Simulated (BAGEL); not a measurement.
# AlPH3F3 (SMILES [F][Al]([F])([F])<-[PH3]) at HF/6-31G(d) (density fitting with qzvpp-jkfit, spherical functions)

Aim: the vertical ionisation energy of AlPH3F3 at HF/6-31G* (density fitting with qzvpp-jkfit, spherical functions), from 2 runs. 

Program for the calculation: BAGEL 1.2.2.

6 further runs of the same task are left out: 5 that didn't finish, 1 set aside as unsound or not needed.

### 1 The molecule

The species is AlPH3F3 (8 atoms), meant as a singlet with charge 0. As SMILES, `[F][Al]([F])([F])<-[PH3]`. Geometry: a GFN2-xTB relaxation, a rough one for these elements and not checked as a minimum.

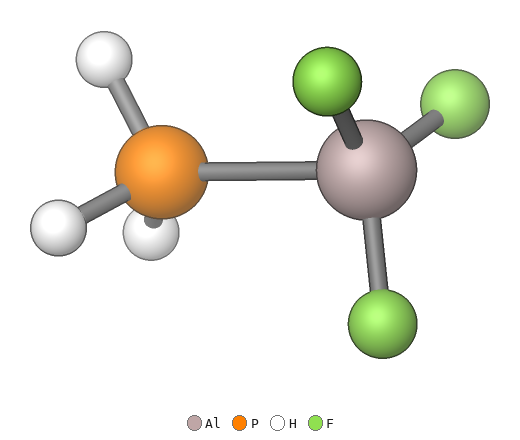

The structure, seen from a chosen angle (aluminium light grey, phosphorus orange, hydrogen white, fluorine green).

### 2 A single-point energy at HF/6-31G(d) (density fitting with qzvpp-jkfit, spherical functions)

Contents of input.json:

```json
{ "bagel" : [

{
  "title" : "molecule",
  "basis" : "6-31gs.json",
  "df_basis" : "qzvpp-jkfit",
  "angstrom" : "true",
  "geometry" : [
    { "atom" : "Al", "xyz" : [   -0.004300,    0.010400,   -1.382480 ] },
    { "atom" : "P", "xyz" : [    0.002280,   -0.002730,    1.066540 ] },
    { "atom" : "H", "xyz" : [    0.682730,    0.974790,    1.761480 ] },
    { "atom" : "H", "xyz" : [    0.521700,   -1.093330,    1.731310 ] },
    { "atom" : "H", "xyz" : [   -1.189270,    0.078540,    1.755690 ] },
    { "atom" : "F", "xyz" : [    1.622300,   -0.012930,   -1.648700 ] },
    { "atom" : "F", "xyz" : [   -0.796070,    1.432310,   -1.642990 ] },
    { "atom" : "F", "xyz" : [   -0.839370,   -1.387040,   -1.640850 ] }
  ]
},
{ "title" : "hf" },
{ "title" : "print", "file" : "orbitals.molden", "orbitals" : "true" }

]}
```

The basis set 6-31G* is read from a file made from the Basis Set Exchange's data (not shown).

The run is started by

```console
$ BAGEL_NUM_THREADS=1 BAGEL input.json > input.out
```

What it wrote:

```text
* using 1 threads per process

  ===============================================================
  ===============================================================

  *** Geometry ***

  { "atom" : "Al", "xyz" : [     -0.008126,      0.019653,     -2.612509 ] },
  { "atom" : "P", "xyz" : [      0.004309,     -0.005159,      2.015469 ] },
  { "atom" : "H", "xyz" : [      1.290173,      1.842086,      3.328715 ] },
  { "atom" : "H", "xyz" : [      0.985870,     -2.066094,      3.271702 ] },
  { "atom" : "H", "xyz" : [     -2.247395,      0.148419,      3.317773 ] },
  { "atom" : "F", "xyz" : [      3.065703,     -0.024434,     -3.115591 ] },
  { "atom" : "F", "xyz" : [     -1.504354,      2.706674,     -3.104801 ] },
  { "atom" : "F", "xyz" : [     -1.586179,     -2.621126,     -3.100757 ] },

  Number of auxiliary basis functions:      541

  Since a DF basis is specified, we compute 2- and 3-index integrals:
    o Being stored without compression. Storage requirement is 0.031 GB

  Number of basis functions:       84
  Number of electrons      :       58

    * METHOD: MOLECULE                             0.25

  *** RHF ***

  === Nuclear Repulsion ===
   303.3837316480

      * DIIS with orbital gradients will be used.

  === RHF iteration (6-31gs.json) ===
      0       -882.54126630          0.02528325           0.08
      1       -882.78767523          0.01619578           0.08
      2       -882.92037907          0.00122625           0.08
      3       -882.92193104          0.00021272           0.08
      4       -882.92197790          0.00004634           0.08
      5       -882.92198147          0.00000692           0.08
      6       -882.92198156          0.00000140           0.08
      7       -882.92198156          0.00000056           0.08
      8       -882.92198156          0.00000012           0.08
      9       -882.92198156          0.00000003           0.08
     10       -882.92198156          0.00000001           0.08
     11       -882.92198156          0.00000000           0.08
    * SCF iteration converged.

    * Permanent dipole moment:
           (   -0.003930,     0.011626,    -2.252158) a.u.

    * METHOD: HF                                   1.11

    * METHOD: PRINT                                0.01

  ===============================================================
```

Run time: 1.6 s. Hardware: 1 thread of Arm Neoverse V2, shared host; peak memory 0.13 GiB.

### 3 The doublet cation at the same level

Contents of calc.json:

```json
{ "bagel": [

{
  "title": "molecule",
  "basis": "6-31gs.json",
  "df_basis": "qzvpp-jkfit",
  "angstrom": true,
  "geometry": [
    { "atom": "Al", "xyz": [      -0.004300,       0.010400,      -1.382480 ] },
    { "atom": "P", "xyz": [       0.002280,      -0.002730,       1.066540 ] },
    { "atom": "H", "xyz": [       0.682730,       0.974790,       1.761480 ] },
    { "atom": "H", "xyz": [       0.521700,      -1.093330,       1.731310 ] },
    { "atom": "H", "xyz": [      -1.189270,       0.078540,       1.755690 ] },
    { "atom": "F", "xyz": [       1.622300,      -0.012930,      -1.648700 ] },
    { "atom": "F", "xyz": [      -0.796070,       1.432310,      -1.642990 ] },
    { "atom": "F", "xyz": [      -0.839370,      -1.387040,      -1.640850 ] }
  ]
},

{ "title": "uhf", "charge": 1, "nopen": 1 },

{ "title": "print", "file": "orbitals.molden", "orbitals": true }

]}
```

The basis set 6-31G* is read from a file made from the Basis Set Exchange's data (not shown).

The run is started by

```console
$ BAGEL_NUM_THREADS=1 BAGEL calc.json > calc.out
```

What it wrote:

```text
* using 1 threads per process

  ===============================================================
  ===============================================================

  *** Geometry ***

  { "atom" : "Al", "xyz" : [     -0.008126,      0.019653,     -2.612509 ] },
  { "atom" : "P", "xyz" : [      0.004309,     -0.005159,      2.015469 ] },
  { "atom" : "H", "xyz" : [      1.290173,      1.842086,      3.328715 ] },
  { "atom" : "H", "xyz" : [      0.985870,     -2.066094,      3.271702 ] },
  { "atom" : "H", "xyz" : [     -2.247395,      0.148419,      3.317773 ] },
  { "atom" : "F", "xyz" : [      3.065703,     -0.024434,     -3.115591 ] },
  { "atom" : "F", "xyz" : [     -1.504354,      2.706674,     -3.104801 ] },
  { "atom" : "F", "xyz" : [     -1.586179,     -2.621126,     -3.100757 ] },

  Number of auxiliary basis functions:      541

  Since a DF basis is specified, we compute 2- and 3-index integrals:
    o Being stored without compression. Storage requirement is 0.031 GB

  Number of basis functions:       84
  Number of electrons      :       58

    * METHOD: MOLECULE                             0.26

  *** Open-shell HF ***

  === Nuclear Repulsion ===
   303.3837316480

      * DIIS with orbital gradients will be used.

  === UHF iteration (6-31gs.json) ===
      0       -882.04711480          0.05163297           0.18
      1       -882.28649678          0.03788673           0.18
      2       -882.39148578          0.02507647           0.18
      3       -882.47134012          0.00116271           0.18
      4       -882.47220414          0.00037116           0.18
      5       -882.47231160          0.00013324           0.18
      6       -882.47233048          0.00004631           0.18
      7       -882.47233489          0.00001560           0.18
      8       -882.47233600          0.00000751           0.18
      9       -882.47233626          0.00000333           0.18
     10       -882.47233636          0.00000118           0.18
     11       -882.47233638          0.00000065           0.17
     12       -882.47233638          0.00000021           0.17
     13       -882.47233638          0.00000010           0.18
     14       -882.47233638          0.00000005           0.18
     15       -882.47233638          0.00000003           0.18
     16       -882.47233638          0.00000002           0.18
     17       -882.47233638          0.00000001           0.18
    * SCF iteration converged.

    * S^2 (UHF) is 0.7570

    * Permanent dipole moment:
           (   -0.009429,     0.023900,    -4.454664) a.u.

    * METHOD: UHF                                  3.40

    * METHOD: PRINT                                0.01

  ===============================================================
```

It took 3.9 s on 1 thread of Arm Neoverse V2, shared host; peak memory 0.13 GiB.

### 4 Summary of results

At HF/6-31G* (density fitting with qzvpp-jkfit, spherical functions):

| quantity | value |
| --- | --- |
| singlet AlPH3F3: total energy | -882.92198 Eh |
| singlet AlPH3F3: dipole moment | 5.72 D |
| singlet AlPH3F3: HOMO energy | -13.36 eV |
| singlet AlPH3F3: LUMO energy | 3.07 eV |
| singlet AlPH3F3: HOMO–LUMO gap | 16.43 eV |
| doublet cation: total energy | -882.47234 Eh |
| doublet cation: ⟨S²⟩ | 0.757 |
| vertical ionisation energy (to the doublet cation) | 12.235 eV |

In words: The vertical ionisation energy comes to 12.24 eV (282 kcal/mol). −ε(HOMO) before ionisation, 13.36 eV, is 1.13 eV above this ionisation energy.
